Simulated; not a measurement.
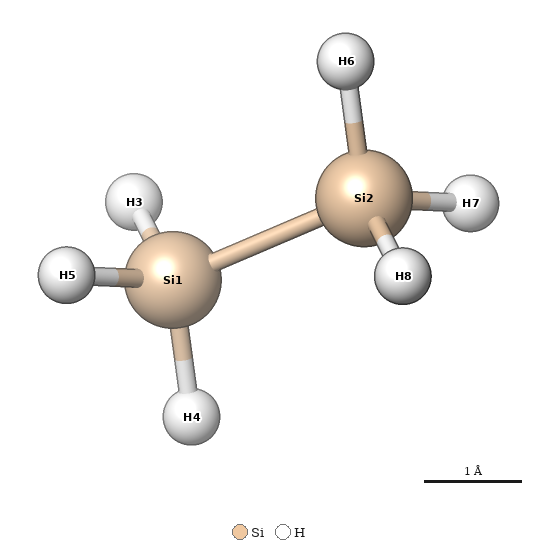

*The input geometry (ball-and-stick view, seen at a tilt; atoms are numbered from 1 in the order of the input).*

Bond lengths as drawn: H–Si 1.50 Å and Si–Si 2.35 Å.

# Single-point calculation, with input and output: Si₂H₆

The run: single-point calculation of Si₂H₆, SMILES [SiH3][SiH3]. Method and program: HF/def2-TZVP, RHF.

The geometry was optimised with r2SCAN/def2-SVP.

Log
```
Functional definition: HF
  name "HF"
  exchange = exact_x
  correlation = 0
880 factors; their error is unknown
mean field evaluation 1: about -15818.2181 eV, gradient 1.3e1 eV
mean field evaluation 2: about -15819.2894 eV, gradient 4.2e0 eV
mean field evaluation 4: about -15819.4221 eV, gradient 1.4e-1 eV
mean field evaluation 8: about -15819.7234 eV, gradient 3.3e-2 eV
mean field -15819.72342632 eV, -581.3641129237 hartree, gradient 8.8e-6 eV, S^2 0.000000; 0 other end points of the search recorded, 0 dependent functions left out
reference -15819.72342632 eV, -581.3641129237 hartree; 17, 17 occupied and 93, 93 virtual orbitals, 880 factors
Total energy: -15819.72342632 eV, -581.3641129237 hartree
```

The run was set up as follows.

Input
```yaml
crystal:
  periodic: [false, false, false]
  atoms:
    - {symbol: Si, position_ang: [-0.341610, 0.491782, -1.008082]}
    - {symbol: Si, position_ang: [0.364631, -0.506005, 0.994158]}
    - {symbol: H, position_ang: [0.838911, 0.951708, -1.801799]}
    - {symbol: H, position_ang: [-1.118030, -0.487411, -1.828744]}
    - {symbol: H, position_ang: [-1.213226, 1.671610, -0.719248]}
    - {symbol: H, position_ang: [1.143754, 0.472240, 1.813388]}
    - {symbol: H, position_ang: [1.233677, -1.687721, 0.705295]}
    - {symbol: H, position_ang: [-0.816007, -0.963103, 1.789332]}
basis:
  gaussian:
    orbitals: def2-TZVP
hamiltonian:
  xc: hf
```

Launched with:
```bash
dft run input.yaml --threads 1 --pin off --max-ram 3480MiB --events-out events.jsonl --progress --plain --runs-dir runs
```

Results in brief

| quantity | value |
| --- | --- |
| outcome | converged |
| total energy | −581.364113 hartree |
| basis functions | 110 |
| SCF solution under orbital rotations | stable |
| hardware | 1 thread of Arm Neoverse V1, 24 GiB of memory available, shared host |
| wall time | 0.7 s |
| peak memory | 0.15 GiB |
